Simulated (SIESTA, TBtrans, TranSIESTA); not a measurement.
# Green-function transport: Pt chain with one Ti atom in line (relaxed at zero bias, lead layers held)

Aim: the current through Pt chain with one Ti atom in line (relaxed at zero bias, lead layers held) as the bias grows, with the potential solved under bias. The current runs along the third cell vector; the first and last atoms are layers of the leads.

Main program and level: SIESTA 5.4.2, TranSIESTA 5.4.2 and TBtrans 5.4.2; LDA, numerical atomic orbitals (DZP), PseudoDojo norm-conserving files converted to PSML; Green functions with half-infinite leads, in the first sound run; inputs show where later runs differ.

## Step 1: Set-up

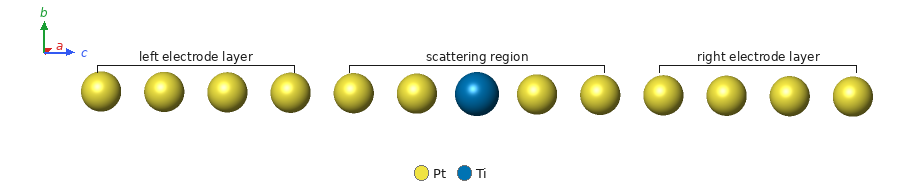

The starting structure, seen from the side, with the c axis across the page (platinum yellow, titanium blue).

The cell holds 13 atoms: 12 Pt and 1 Ti. Cell: a = 9.000 Å, b = 9.000 Å, c = 30.967 Å, α = 90.0°, β = 90.0°, γ = 90.0°. Regions: left electrode layer, 4 atoms (4 Pt); scattering region, 5 atoms (4 Pt and 1 Ti); right electrode layer, 4 atoms (4 Pt). Vacuum lies along a and b. The structure's axis is c.

## Step 2: Relaxing the channel

The cell was put together by a script, and a conductance hangs on how the channel binds, so the channel relaxes first, in a cell of fixed length. The input lists the atoms that are held; the electrode layers are among them, since they must match the electrode run.

RELAX.fdf reads:

```
SystemLabel RELAX
NumberOfAtoms 13
NumberOfSpecies 2
%block ChemicalSpeciesLabel
  1 78 Pt
  2 22 Ti
%endblock ChemicalSpeciesLabel
LatticeConstant 1.0 Ang
%block LatticeVectors
  9.000000 0.000000 0.000000
  0.000000 9.000000 0.000000
  0.000000 0.000000 30.966800
%endblock LatticeVectors
AtomicCoordinatesFormat Ang
%block AtomicCoordinatesAndAtomicSpecies
  4.500000 4.500000 1.200000 1
  4.500000 4.500000 3.600000 1
  4.500000 4.500000 6.000000 1
  4.500000 4.500000 8.400000 1
  4.500000 4.500000 10.800000 1
  4.500000 4.500000 13.200000 1
  4.500000 4.500000 15.483400 2
  4.500000 4.500000 17.766800 1
  4.500000 4.500000 20.166800 1
  4.500000 4.500000 22.566800 1
  4.500000 4.500000 24.966800 1
  4.500000 4.500000 27.366800 1
  4.500000 4.500000 29.766800 1
%endblock AtomicCoordinatesAndAtomicSpecies
XC.Functional LDA
XC.Authors PW92
PAO.BasisSize DZP
PAO.EnergyShift 0.01 Ry
PAO.SplitNorm 0.15
Mesh.Cutoff 300 Ry
ElectronicTemperature 800 K
Spin non-polarized
MaxSCFIterations 100
SCF.MustConverge false
SCF.DM.Tolerance 0.0002
SCF.H.Tolerance 0.002 eV
SCF.Mixer.Method Pulay
SCF.Mixer.Weight 0.1
SCF.Mixer.History 10
WriteMullikenPop 1
%block kgrid.MonkhorstPack
  1 0 0 0.0
  0 1 0 0.0
  0 0 3 0.0
%endblock kgrid.MonkhorstPack
MD.TypeOfRun Broyden
MD.Steps 40
MD.MaxForceTol 0.05 eV/Ang
MD.MaxDispl 0.15 Ang
Geometry.Must.Converge false
WriteForces true
WriteMDXmol true
%block Geometry.Constraints
  atom [1 -- 4]
  atom [10 -- 13]
%endblock Geometry.Constraints
```

Command:

```sh
OMP_NUM_THREADS=1 mpirun -n 4 siesta RELAX.fdf > relax.out
```

The log of the run:

```text
[set-up: chosen lines alone; mixer, timer, moment and ruler lines and repeats of a warning are left out throughout]
                           *  WELCOME TO SIESTA  *
reinit: Reading from file RELAX.fdf
reinit: System Label: RELAX
Semicore shell(s) with  8 electrons included in the valence for Pt
Semicore shell(s) with  8 electrons included in the valence for Ti
%block PAO.Basis                 # Define Basis set
# WARNING: This information might be incomplete!
Pt                    5                    # Species label, number of l-shells
 n=5   0   1                         # n, l, Nzeta
   2.496
   1.000
 n=6   0   2                         # n, l, Nzeta
   6.317      4.612
   1.000      1.000
 n=5   1   1                         # n, l, Nzeta
   2.949
   1.000
 n=6   1   1                         # n, l, Nzeta
   6.317
   1.000
 n=5   2   2                         # n, l, Nzeta
   4.859      3.277
   1.000      1.000
Ti                    5                    # Species label, number of l-shells
 n=3   0   1                         # n, l, Nzeta
   2.850
   1.000
 n=4   0   2                         # n, l, Nzeta
   7.565      5.664
   1.000      1.000
 n=3   1   1                         # n, l, Nzeta
   3.195
   1.000
 n=4   1   1                         # n, l, Nzeta
   7.565
   1.000
 n=3   2   2                         # n, l, Nzeta
   5.201      3.445
   1.000      1.000
%endblock PAO.Basis
siesta: System type = chain
initatomlists: Number of atoms, orbitals, and projectors:     13   247   402
redata: Spin configuration                          = none
redata: Mesh Cutoff                                 =   300.0000 Ry
redata: Max. number of SCF Iter                     =      100
Total number of electrons:   228.000000
siesta: k-grid: Number of k-points = 2
  [ 1 -- 4 ]
  [ 10 -- 13 ]
                        Begin Broyden opt. move =      0
Attempting to read DM from file... Failed...
InitMesh: MESH = 96 x 96 x 324 = 2985984
InitMesh: Mesh cutoff (required, used) =   300.000   302.552 Ry
[...]
iscf     Eharris(eV)        E_KS(eV)     FreeEng(eV)     dDmax    Ef(eV) dHmax(eV)
   scf:    1   -43940.294591   -44132.488742   -44132.999420  1.748411 -1.950214 25.853333
   scf:    2   -43815.005953   -44079.296618   -44079.900980  0.732658 -2.843440 50.043181
   scf:    3   -44093.434162   -44180.231089   -44180.617814  0.756715 -3.062338 24.348352
   scf:    4   -44183.383498   -44199.944049   -44200.238793  0.569796 -3.612586 14.880828
   scf:    5   -44187.053290   -44207.794330   -44208.175004  0.625108 -4.455061 13.806920
   scf:    6   -44222.353527   -44218.546184   -44218.861711  0.350587 -5.136478  3.268221
   scf:    7   -44219.621142   -44219.254586   -44219.574207  0.036472 -5.184087  1.276668
   scf:    8   -44219.181520   -44219.404902   -44219.729258  0.045729 -5.230643  0.657063
   scf:    9   -44219.406733   -44219.405819   -44219.730255  0.000145 -5.230500  0.652881
   scf:   10   -44219.314814   -44219.395806   -44219.814676  0.066863 -5.205838  0.635528
   scf:   11   -44219.423679   -44219.420673   -44219.829240  0.015478 -5.202495  0.312398
   scf:   12   -44219.406292   -44219.420342   -44219.835600  0.009879 -5.200848  0.232355
[... 59 or more further cycles, with the geometry moves between them ...]
   scf:   15   -44219.756996   -44219.757087   -44220.173635  0.000127 -5.179340  0.000801
SCF Convergence by DM+H criterion
max |DM_out - DM_in|         :     0.0001268608
max |H_out - H_in|      (eV) :     0.0008006236
SCF cycle converged after 15 iterations
[...]
siesta: E_KS(eV) =           -44219.7571
[...]
Max    0.131772    constrained
[...]
Begin Broyden opt. move =      4
[...]
InitMesh: MESH = 96 x 96 x 324 = 2985984
InitMesh: Mesh cutoff (required, used) =   300.000   302.552 Ry
[...]
iscf     Eharris(eV)        E_KS(eV)     FreeEng(eV)     dDmax    Ef(eV) dHmax(eV)
   scf:    1   -44219.717648   -44219.738063   -44220.158558  0.009217 -5.187121  0.432627
   scf:    2   -44111.020933   -44183.685973   -44184.221305  0.366539 -5.070139 22.690536
   scf:    3   -44221.022829   -44219.753570   -44220.169613  0.355353 -5.181157  0.272604
   scf:    4   -44219.739506   -44219.750981   -44220.172118  0.006900 -5.181601  0.218688
   scf:    5   -44219.734723   -44219.748286   -44220.168749  0.005604 -5.181258  0.326964
   scf:    6   -44219.755888   -44219.754932   -44220.174505  0.004089 -5.180945  0.015462
   scf:    7   -44219.755332   -44219.755138   -44220.174525  0.000250 -5.180857  0.006008
   scf:    8   -44219.755452   -44219.755298   -44220.174528  0.000147 -5.180852  0.007346
   scf:    9   -44219.755505   -44219.755404   -44220.174532  0.000161 -5.180836  0.006244
   scf:   10   -44219.755901   -44219.755653   -44220.174537  0.000225 -5.180785  0.002226
   scf:   11   -44219.756080   -44219.755867   -44220.174538  0.000121 -5.180775  0.000961
SCF Convergence by DM+H criterion
max |DM_out - DM_in|         :     0.0001206119
max |H_out - H_in|      (eV) :     0.0009613577
SCF cycle converged after 11 iterations
[...]
siesta: E_KS(eV) =           -44219.7559
[...]
Max    0.032997    constrained
[...]
outcoor: Relaxed atomic coordinates (Ang):
[...]
siesta: Final energy (eV):
siesta:  Band Struct. =   -7781.945576
siesta:       Kinetic =   12859.509587
siesta:       Hartree =   32301.915438
siesta:         Edftu =       0.000000
siesta:       Eso     =       0.000000
siesta:    Ext. field =       0.000000
siesta:         Exch. =   -7279.491221
siesta:         Corr. =    -642.238579
siesta:     Bulk bias =       0.000000
siesta:   Exch.-corr. =   -7921.729801
siesta:  Ion-electron =  -79455.534442
siesta:       Ion-ion =   -2003.916649
siesta:       Ekinion =       0.000000
siesta: D3 dispersion =       0.000000
siesta:         Total =  -44219.755867
siesta:         Fermi =      -5.180775
siesta: Atomic forces (eV/Ang):
siesta:      1    0.000000   -0.000000    0.168778
siesta:      2   -0.000000    0.000000    0.297647
siesta:      3   -0.000000    0.000000   -0.030730
siesta:      4    0.000000   -0.000000   -0.680561
siesta:      5   -0.000000    0.000000    0.032997
siesta:      6    0.000000   -0.000000   -0.010733
siesta:      7    0.000000   -0.000000   -0.000046
siesta:      8   -0.000000   -0.000000    0.010752
siesta:      9    0.000000   -0.000000   -0.032974
siesta:     10   -0.000000    0.000000    0.680513
siesta:     11    0.000000    0.000000    0.030769
siesta:     12    0.000000   -0.000000   -0.297619
siesta:     13   -0.000000    0.000000   -0.168788
siesta: ----------------------------------------
siesta:    Tot    0.000000   -0.000000    0.000005
[...]
WARNING: BASIS_ENTHALPY and BASIS_HARRIS_ENTHALPY files are deprecated. They will be removed in future releases.
[...]
Mulliken Atomic Populations:
Atom #   charge [q] valence [e]  Species
     1    -0.005461   18.005461  Pt
     2    -0.000276   18.000276  Pt
     3    -0.005863   18.005863  Pt
     4    -0.019743   18.019743  Pt
     5    -0.066546   18.066546  Pt
     6     0.186916   17.813084  Pt
     7    -0.178051   12.178051  Ti
     8     0.186918   17.813082  Pt
     9    -0.066548   18.066548  Pt
    10    -0.019748   18.019748  Pt
    11    -0.005865   18.005865  Pt
    12    -0.000274   18.000274  Pt
    13    -0.005459   18.005459  Pt
--------------------
 Total    -0.000000
[...]
Job completed
Job completed
```

Elapsed: 33 s, on 4 MPI ranks of Arm Neoverse V2, shared host; peak memory 1.1 GiB.

The steps of the relaxation:

| step | energy less that of the first step (eV) |
| --- | --- |
| 1 | 0.0000 |
| 2 | -0.2487 |
| 3 | -0.3286 |
| 4 | -0.3336 |

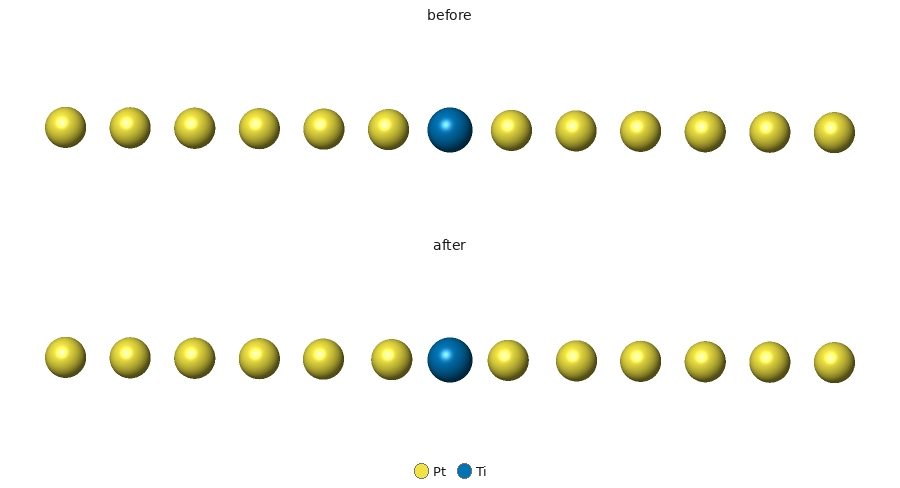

Before and after, at one scale.

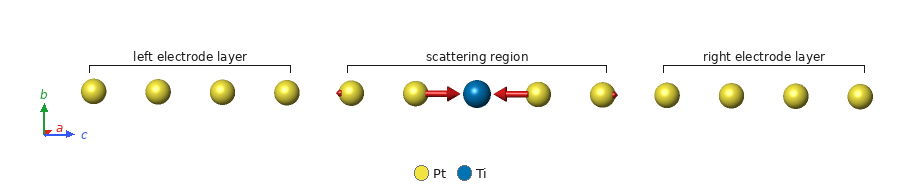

Displacements in the relaxation, exaggerated; the longest in the cell stands for 0.12 Å.

The atoms that moved most (Å):

| atom | dx | dy | dz | length |
| --- | --- | --- | --- | --- |
| Pt6 | 0.000 | 0.000 | 0.120 | 0.120 |
| Pt8 | 0.000 | 0.000 | -0.120 | 0.120 |
| Pt5 | 0.000 | 0.000 | -0.018 | 0.018 |
| Pt9 | 0.000 | 0.000 | 0.018 | 0.018 |

Final coordinates:

```xyz
13
Lattice="9.0000 0.0000 0.0000 0.0000 9.0000 0.0000 0.0000 0.0000 30.9668" Properties=species:S:1:pos:R:3
Pt    4.5000    4.5000    1.2000
Pt    4.5000    4.5000    3.6000
Pt    4.5000    4.5000    6.0000
Pt    4.5000    4.5000    8.4000
Pt    4.5000    4.5000   10.7824
Pt    4.5000    4.5000   13.3203
Ti    4.5000    4.5000   15.4834
Pt    4.5000    4.5000   17.6465
Pt    4.5000    4.5000   20.1844
Pt    4.5000    4.5000   22.5668
Pt    4.5000    4.5000   24.9668
Pt    4.5000    4.5000   27.3668
Pt    4.5000    4.5000   29.7668
```

Numbers from this step:

* free energy: -44220.1745 eV
* Fermi energy: -5.181 eV
* orbitals: 247
* largest force component on a free atom: 0.03300 eV/Å
* geometry steps: 5

The path lists 4 of the run's 5 geometries; the energy of the last one is missing from the table. From the first geometry to the last the energy changes by -0.332 eV.

## Step 3: The electrode

This step: LDA, numerical atomic orbitals (DZP), PseudoDojo norm-conserving files converted to PSML; periodic bulk run (SIESTA 5.4.2).

System of this step: principal layer of the lead. The cell holds 4 atoms: 4 Pt. Cell: a = 9.000 Å, b = 9.000 Å, c = 9.600 Å, α = 90.0°, β = 90.0°, γ = 90.0°. Vacuum lies along a and b. The structure's axis is c.

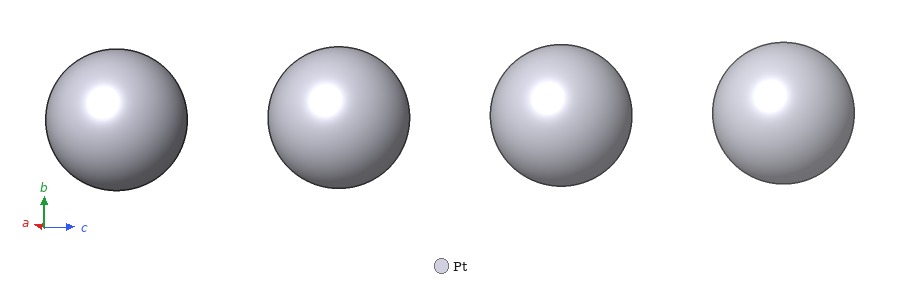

The cell of this step (platinum light grey).

First the electrode alone: a periodic run of one principal layer, saved for the self-energies. Its Fermi level is the reference for all that follows.

ELEC.fdf reads:

```
SystemLabel ELEC
NumberOfAtoms 4
NumberOfSpecies 2
%block ChemicalSpeciesLabel
  1 78 Pt
  2 22 Ti
%endblock ChemicalSpeciesLabel
LatticeConstant 1.0 Ang
%block LatticeVectors
  9.000000 0.000000 0.000000
  0.000000 9.000000 0.000000
  0.000000 0.000000 9.600000
%endblock LatticeVectors
AtomicCoordinatesFormat Ang
%block AtomicCoordinatesAndAtomicSpecies
  4.500000 4.500000 1.200000 1
  4.500000 4.500000 3.600000 1
  4.500000 4.500000 6.000000 1
  4.500000 4.500000 8.400000 1
%endblock AtomicCoordinatesAndAtomicSpecies
XC.Functional LDA
XC.Authors PW92
PAO.BasisSize DZP
PAO.EnergyShift 0.01 Ry
PAO.SplitNorm 0.15
Mesh.Cutoff 300 Ry
ElectronicTemperature 300 K
Spin non-polarized
MaxSCFIterations 200
SCF.MustConverge true
SCF.DM.Tolerance 0.0001
SCF.H.Tolerance 0.001 eV
SCF.Mixer.Method Pulay
SCF.Mixer.Weight 0.1
SCF.Mixer.History 10
WriteMullikenPop 1
%block kgrid.MonkhorstPack
  1 0 0 0.0
  0 1 0 0.0
  0 0 32 0.0
%endblock kgrid.MonkhorstPack
Diag.ParallelOverK true
TS.HS.Save true
TS.DE.Save true
```

Command:

```sh
OMP_NUM_THREADS=1 mpirun -n 4 siesta ELEC.fdf > main.lead.out
```

The log of the run:

```text
[set-up: chosen lines alone; mixer, timer, moment and ruler lines and repeats of a warning are left out throughout]
                           *  WELCOME TO SIESTA  *
reinit: Reading from file ELEC.fdf
reinit: System Label: ELEC
Semicore shell(s) with  8 electrons included in the valence for Pt
Semicore shell(s) with  8 electrons included in the valence for Ti
%block PAO.Basis                 # Define Basis set
# WARNING: This information might be incomplete!
Pt                    5                    # Species label, number of l-shells
 n=5   0   1                         # n, l, Nzeta
   2.496
   1.000
 n=6   0   2                         # n, l, Nzeta
   6.317      4.612
   1.000      1.000
 n=5   1   1                         # n, l, Nzeta
   2.949
   1.000
 n=6   1   1                         # n, l, Nzeta
   6.317
   1.000
 n=5   2   2                         # n, l, Nzeta
   4.859      3.277
   1.000      1.000
Ti                    5                    # Species label, number of l-shells
 n=3   0   1                         # n, l, Nzeta
   2.850
   1.000
 n=4   0   2                         # n, l, Nzeta
   7.565      5.664
   1.000      1.000
 n=3   1   1                         # n, l, Nzeta
   3.195
   1.000
 n=4   1   1                         # n, l, Nzeta
   7.565
   1.000
 n=3   2   2                         # n, l, Nzeta
   5.201      3.445
   1.000      1.000
%endblock PAO.Basis
siesta: System type = chain
initatomlists: Number of atoms, orbitals, and projectors:      4    76   128
redata: Spin configuration                          = none
redata: Mesh Cutoff                                 =   300.0000 Ry
redata: Max. number of SCF Iter                     =      200
Total number of electrons:    72.000000
siesta: k-grid: Number of k-points = 17
Attempting to read DM from file... Failed...
InitMesh: MESH = 96 x 96 x 108 = 995328
InitMesh: Mesh cutoff (required, used) =   300.000   314.456 Ry
[...]
iscf     Eharris(eV)        E_KS(eV)     FreeEng(eV)     dDmax    Ef(eV) dHmax(eV)
   scf:    1   -14136.295019   -14182.087248   -14182.099737  1.647883 -1.891718 17.523583
   scf:    2   -14200.481396   -14191.790891   -14191.804072  0.391417 -2.796935 12.651872
   scf:    3   -14206.401863   -14202.223906   -14202.236734  0.885741 -5.341185  0.612431
   scf:    4   -14202.027015   -14202.167602   -14202.180883  0.092279 -5.669778  1.087008
   scf:    5   -14202.281707   -14202.247851   -14202.260906  0.064520 -5.461992  0.033174
   scf:    6   -14202.246471   -14202.247240   -14202.260386  0.003400 -5.474860  0.089298
   scf:    7   -14202.247924   -14202.247914   -14202.261011  0.009743 -5.448822  0.029124
   scf:    8   -14202.247929   -14202.247932   -14202.261058  0.001309 -5.454091  0.005817
mix: Pulay -- inversion failed, > SVD [rank/size] 4 / 7
   scf:    9   -14202.247928   -14202.247930   -14202.261060  0.000194 -5.454865  0.002455
   scf:   10   -14202.247931   -14202.247930   -14202.261060  0.000009 -5.454970  0.002271
   scf:   11   -14202.247931   -14202.247931   -14202.261060  0.000010 -5.455076  0.002048
   scf:   12   -14202.247930   -14202.247930   -14202.261060  0.000147 -5.455552  0.000564
   scf:   13   -14202.247934   -14202.247932   -14202.261060  0.000058 -5.456042  0.000083
SCF Convergence by DM+H criterion
max |DM_out - DM_in|         :     0.0000581251
max |H_out - H_in|      (eV) :     0.0000828382
SCF cycle converged after 13 iterations
[...]
siesta: E_KS(eV) =           -14202.2479
[...]
Max    0.000000    constrained
[...]
siesta: Final energy (eV):
siesta:  Band Struct. =   -2478.047453
siesta:       Kinetic =    4069.674136
siesta:       Hartree =   10331.381150
siesta:         Edftu =       0.000000
siesta:       Eso     =       0.000000
siesta:    Ext. field =       0.000000
siesta:         Exch. =   -2355.610852
siesta:         Corr. =    -206.511046
siesta:     Bulk bias =       0.000000
siesta:   Exch.-corr. =   -2562.121898
siesta:  Ion-electron =  -25368.672936
siesta:       Ion-ion =    -672.508383
siesta:       Ekinion =       0.000000
siesta: D3 dispersion =       0.000000
siesta:         Total =  -14202.247932
siesta:         Fermi =      -5.456042
[...]
WARNING: BASIS_ENTHALPY and BASIS_HARRIS_ENTHALPY files are deprecated. They will be removed in future releases.
[...]
Mulliken Atomic Populations:
Atom #   charge [q] valence [e]  Species
     1    -0.000000   18.000000  Pt
     2    -0.000000   18.000000  Pt
     3     0.000000   18.000000  Pt
     4     0.000000   18.000000  Pt
--------------------
 Total     0.000000
[...]
Job completed
Job completed
```

It took 3.1 s on 4 MPI ranks; peak memory 0.77 GiB.

Numbers from this step:

| Property | Result |
| --- | --- |
| free energy | -14202.2611 eV |
| Fermi energy | -5.456 eV |
| orbitals | 76 |
| largest coupling past the next principal layer | 0 eV |

SIESTA lists orbital radii in bohr. The longest on the lead's atoms, 6.32 bohr, is 3.34 Å, so two such orbitals overlap up to 6.69 Å; the nearest atoms of layers two apart are 12.00 Å apart. The projectors of the pseudopotentials let the Hamiltonian reach a little farther than the overlap.

The open system couples each principal layer to its neighbours alone. The stored Hamiltonian has no element past the next layer.

[end of part 1 of 5]

[Logs are printed without paths, hosts, clocks, repeated set-up lines and the standing remarks that a program may print on its own settings, such as how far it seeks lower states.]

[Hosts, paths, dates, database ids (printed as entryN), source tags and the programs' standing remarks are cut or masked in the printed files.]

[The hand estimate by Mott's formula is printed only where it lies within 25 % of the full integral.]
